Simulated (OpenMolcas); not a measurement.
# [C2Cl2CuN2S2]2− (cis-[CuCl2(NCS)2]2-), step by step

Aim: a series of 8 runs (ROHF/ANO-RCC-MB, CASSCF(9,5)/ANO-RCC-VDZP, CASPT2[IPEA 0](9,5)/ANO-RCC-VDZP, SC-NEVPT2(9,5)/ANO-RCC-VDZP, MC-PDFT[tBLYP](9,5)/ANO-RCC-VDZP) of [C2Cl2CuN2S2]2− (cis-[CuCl2(NCS)2]2-). 

The results are computed with OpenMolcas 26.06.

**1. The molecule**

[C2Cl2CuN2S2]2− has 9 atoms, charge -2, and is taken as a doublet. SMILES: `S=C=[N][Cu-2]([Cl])([Cl])[N]=C=S`. The shape comes from GFN2-xTB, which is rough for such elements, and wasn't checked as a minimum. This is one conformer, not always the lowest.

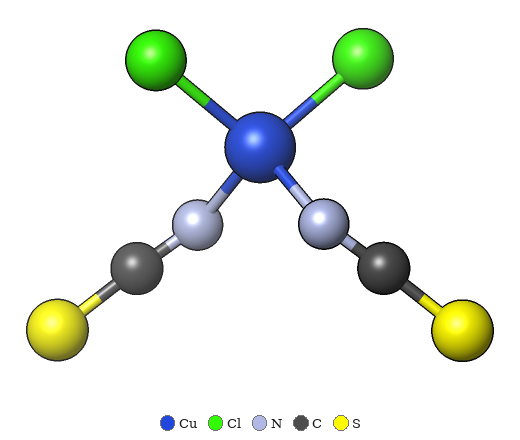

The structure, seen from a chosen angle (copper blue, chlorine green, nitrogen light blue, carbon dark grey, sulfur yellow).

**2. A single-point energy at ROHF/ANO-RCC-MB (DKH2) (run 1)**

step1.inp reads:

```
* C2Cl2CuN2S2 Hartree-Fock
>>> EXPORT MOLCAS_PRINT=2

&GATEWAY
 Coord
 9
 angstrom
 Cu       0.684620       0.751110      -0.109920
 Cl       2.599710       0.736350      -1.195050
 Cl       0.594980       2.803860       0.681080
 N       -1.077640       0.603950      -0.744610
 C       -2.164820       0.730590      -0.309010
 S       -3.669400       0.854680       0.142040
 N        0.841030      -0.891960       0.788950
 C        0.997700      -2.022340       0.496550
 S        1.193810      -3.566240       0.249950
 Basis=ANO-RCC-MB
 Group=NoSym

&SEWARD

&SCF
 UHF
 Charge=-2
 Spin=2
 PrOrbitals=1 1

&RASSCF
 FileOrb=$Project.UnaOrb
 Spin=2
 Nactel=1 0 0
 Inactive=61
 Ras2=1
 OutOrbitals=Canonical
 OrbListing=Nothing
```

Command:

```console
export MOLCAS_MEM=1860
pymolcas step1.inp > step1.log
```

Standard output:

```text
--- Start Module: gateway ---
[...]
--- Stop Module: gateway /rc=_RC_ALL_IS_WELL_ ---
[...]
      Basis functions           74
[...]
--- Start Module: scf ---
[...]
       Convergence after  30 Iterations
[...]
::    Total SCF energy                              -3556.7294907028
[...]
      Total spin, S                                     0.5036021879
[...]
--- Stop Module: scf /rc=_RC_ALL_IS_WELL_ ---
[...]
--- Start Module: rasscf ---
[...]
      Number of active orbitals                  1
[...]
      Spin quantum number                      0.5
[...]
      Active orbitals                            1
[...]
      Number of CSFs                             1
[...]
      Number of root(s) required                 1
[...]
      Convergence after 14 iterations
[...]
      printout of CI-coefficients larger than  0.05 for root  1
      energy=   -3556.728947
      conf/sym  1     Coeff  Weight
             1  u   1.00000 1.00000
      Natural orbitals and occupation numbers for root  1
      sym 1:   1.000000
      ************************************************************************************************************************
      *                                                    Final results                                                     *
[...]
::    RASSCF root number  1 Total energy:  -3556.72894664
[...]
      Total electronic charge=  123.000000
      Total            charge=   -2.000000
[...]
      Dipole Moment (debye):
      Origin of the operator (angstrom)=    0.2344    0.2606   -0.0381
                   X= -6.5821E-02               Y= -1.1310E-01               Z=  1.0122E-02           Total=  1.3125E-01
      Center of Charge (angstrom)
[...]
--- Stop Module: rasscf /rc=_RC_ALL_IS_WELL_ ---
[...]
```

It took 23 s on 1 thread of Arm Neoverse V2, shared host; peak memory 0.47 GiB.

**3. The excited states at CASSCF(9,5)/ANO-RCC-VDZP (DKH2, RICD fitting, 5 states averaged) (run 2)**

step2.inp reads:

```
>>> EXPORT MOLCAS_PRINT=2

&GATEWAY
 Coord
 9
 angstrom
 Cu       0.684620       0.751110      -0.109920
 Cl       2.599710       0.736350      -1.195050
 Cl       0.594980       2.803860       0.681080
 N       -1.077640       0.603950      -0.744610
 C       -2.164820       0.730590      -0.309010
 S       -3.669400       0.854680       0.142040
 N        0.841030      -0.891960       0.788950
 C        0.997700      -2.022340       0.496550
 S        1.193810      -3.566240       0.249950
 Basis=ANO-RCC-MB
 Group=NoSym

&SEWARD

&RASSCF
 FileOrb=$CurrDir/step1.RasOrb
 Alter=4
 1 40 58
 1 41 59
 1 42 60
 1 43 61
 Spin=2
 Nactel=9 0 0
 Inactive=57
 Ras2=5
 CIRoot=5 5 1
 OrbListing=Nothing
>>> COPY $Project.RunFile RUNFIL1
>>> COPY $Project.RasOrb INPORB

&GATEWAY
 Coord
 9
 angstrom
 Cu       0.684620       0.751110      -0.109920
 Cl       2.599710       0.736350      -1.195050
 Cl       0.594980       2.803860       0.681080
 N       -1.077640       0.603950      -0.744610
 C       -2.164820       0.730590      -0.309010
 S       -3.669400       0.854680       0.142040
 N        0.841030      -0.891960       0.788950
 C        0.997700      -2.022340       0.496550
 S        1.193810      -3.566240       0.249950
 Basis=ANO-RCC-VDZP
 Group=NoSym
 RICD

&SEWARD
>>> COPY $Project.RunFile RUNFIL2

&EXPBAS

&RASSCF
 FileOrb=$Project.ExpOrb
 Spin=2
 Nactel=9 0 0
 Inactive=57
 Ras2=5
 CIRoot=5 5 1
 OrbListing=Nothing
```

Command:

```console
export MOLCAS_MEM=1860
pymolcas step2.inp > step2.log
```

Standard output:

```text
--- Start Module: gateway ---
[...]
      Basis functions           74
[...]
      Number of active orbitals                  5
[...]
      Spin quantum number                      0.5
[...]
      Active orbitals                            5
[...]
      Number of CSFs                             5
[...]
      Number of root(s) required                 5
[...]
      Convergence after 19 iterations
[...]
      Natural orbitals and occupation numbers for root  1
      sym 1:   2.000000   2.000000   2.000000   2.000000   1.000000
      Natural orbitals and occupation numbers for root  2
      sym 1:   2.000000   1.000000   2.000000   2.000000   2.000000
      Natural orbitals and occupation numbers for root  3
      sym 1:   2.000000   2.000000   1.000000   2.000000   2.000000
[...]
::    RASSCF root number  1 Total energy:  -3556.72829131
::    RASSCF root number  2 Total energy:  -3556.70583690
[...]
      Basis functions          162
[...]
--- Start Module: expbas ---
[...]
      Convergence after 19 iterations
[...]
      Natural orbitals and occupation numbers for root  2
      sym 1:   2.000000   1.000000   2.000000   2.000000   2.000000
      Natural orbitals and occupation numbers for root  3
      sym 1:   2.000000   1.000000   2.000000   2.000000   2.000000
      Natural orbitals and occupation numbers for root  4
      sym 1:   1.000000   2.000000   2.000000   2.000000   2.000000
      Natural orbitals and occupation numbers for root  5
      sym 1:   2.000000   2.000000   2.000000   2.000000   1.000000
[...]
::    RASSCF root number  2 Total energy:  -3557.19866893
::    RASSCF root number  3 Total energy:  -3557.19741624
::    RASSCF root number  4 Total energy:  -3557.19208139
::    RASSCF root number  5 Total energy:  -3557.18732151
[...]
      Total electronic charge=  123.000000
      Total            charge=   -2.000000
[...]
```

Wall time 78 s (1 thread of Arm Neoverse V2, shared host); peak memory 0.48 GiB.

The roots found:

```
excited state  energy (eV)
            1        0.556
            2        0.590
            3        0.735
            4        0.864
```

Runs 3 to 7 aren't shown in full; the table further down has their settings and results.

**4. A single-point energy at SC-NEVPT2(9,5)/ANO-RCC-VDZP (DKH2, RICD fitting, pt2 variant SC-NEVPT2) (run 8)**

step8.input reads:

```
&GATEWAY
 COORD
 9
 angstrom
 Cu       0.684620       0.751110      -0.109920
 Cl       2.599710       0.736350      -1.195050
 Cl       0.594980       2.803860       0.681080
 N       -1.077640       0.603950      -0.744610
 C       -2.164820       0.730590      -0.309010
 S       -3.669400       0.854680       0.142040
 N        0.841030      -0.891960       0.788950
 C        0.997700      -2.022340       0.496550
 S        1.193810      -3.566240       0.249950
 BASIS
 ANO-RCC-VDZP
 GROUP
 NoSym
 RICD

&SEWARD

&RASSCF
 FILEORB
 $CurrDir/step2.RasOrb
 SPIN
 2
 NACTEL
 9 0 0
 INACTIVE
 57
 RAS2
 5
 ORBLISTING
 Nothing

&CASPT2
 SC-NEVPT2
```

Command:

```console
export MOLCAS_MEM=1860
pymolcas step8.input > step8.log
```

Standard output:

```text
--- Start Module: gateway ---
[...]
--- Stop Module: gateway /rc=_RC_ALL_IS_WELL_ ---
[...]
      Basis functions          162
[...]
--- Start Module: rasscf ---
[...]
      Number of active orbitals                  5
[...]
      Spin quantum number                      0.5
[...]
      Active orbitals                            5
[...]
      Number of CSFs                             5
[...]
      Number of root(s) required                 1
[...]
      Convergence after 13 iterations
[...]
      printout of CI-coefficients larger than  0.05 for root  1
      energy=   -3557.222194
      conf/sym  11111     Coeff  Weight
             2  222u2  -1.00000 1.00000
      Natural orbitals and occupation numbers for root  1
      sym 1:   2.000000   2.000000   2.000000   1.000000   2.000000
      ************************************************************************************************************************
      *                                                    Final results                                                     *
[...]
::    RASSCF root number  1 Total energy:  -3557.22219415
[...]
      Total electronic charge=  123.000000
      Total            charge=   -2.000000
[...]
      Dipole Moment (debye):
      Origin of the operator (angstrom)=    0.2344    0.2606   -0.0381
                   X= -6.4963E-01               Y= -7.4283E-01               Z=  1.0221E-01           Total=  9.9210E-01
      Center of Charge (angstrom)
[...]
--- Stop Module: rasscf /rc=_RC_ALL_IS_WELL_ ---
[...]
--- Start Module: caspt2 ---
[...]
      E2 (Variational):          -1.7091583305
[...]
      E2 (Variational):          -1.7091415140
      Total energy:           -3558.9313356664
[...]
      Reference weight:           0.63657
[...]
::    SC-NEVPT2 Root  1     Total energy:  -3558.93133567
[...]
--- Stop Module: caspt2 /rc=_RC_ALL_IS_WELL_ ---
[...]
```

It took 60 s on 1 thread of Arm Neoverse V2, shared host; peak memory 0.33 GiB.

**5. The series**

```
run                                                                                                                        level  integral approximation       task   energy (Eh)  wall time
  1                                                                                                       ROHF/ANO-RCC-MB (DKH2)                    none     energy  -3556.728947       23 s
  2                                                             CASSCF(9,5)/ANO-RCC-VDZP (DKH2, RICD fitting, 5 states averaged)                    RICD    excited  -3557.219086       78 s
  3                                           CASSCF(9,5)/ANO-RCC-VDZP (DKH2, RICD fitting, multiplet size 2, 5 states averaged)                    RICD  magnetism  -3557.219086       38 s
  4  CASPT2[IPEA 0](9,5)/ANO-RCC-VDZP (DKH2, RICD fitting, ipea shift 0 Eh, multiplet size 2, pt2 variant MS, 5 states averaged)                    RICD  magnetism  -3558.981156    1.7 min
  5                                SC-NEVPT2(9,5)/ANO-RCC-VDZP (DKH2, RICD fitting, pt2 variant QD-SC-NEVPT2, 5 states averaged)                    RICD    excited  -3558.931499       73 s
  6                                                     MC-PDFT[tBLYP](9,5)/ANO-RCC-VDZP (DKH2, RICD fitting, 5 states averaged)                    RICD    excited  -3562.655130       61 s
  7                                       CASPT2[IPEA 0](9,5)/ANO-RCC-VDZP (DKH2, RICD fitting, ipea shift 0 Eh, pt2 variant SS)                    RICD     energy  -3558.981067       65 s
  8                                                      SC-NEVPT2(9,5)/ANO-RCC-VDZP (DKH2, RICD fitting, pt2 variant SC-NEVPT2)                    RICD     energy  -3558.931336       60 s
```

**6. Results**

```
                                        quantity           value
run 8, SC-NEVPT2(9,5)/ANO-RCC-VDZP: total energy  -3558.93134 Eh
```

In run 1 the basis is minimal, so the values are rough. All runs together took 8.4 min, the longest 1.7 min.

A small anion of this charge may not be bound in the gas phase; the finite basis can hold electrons that would leave.
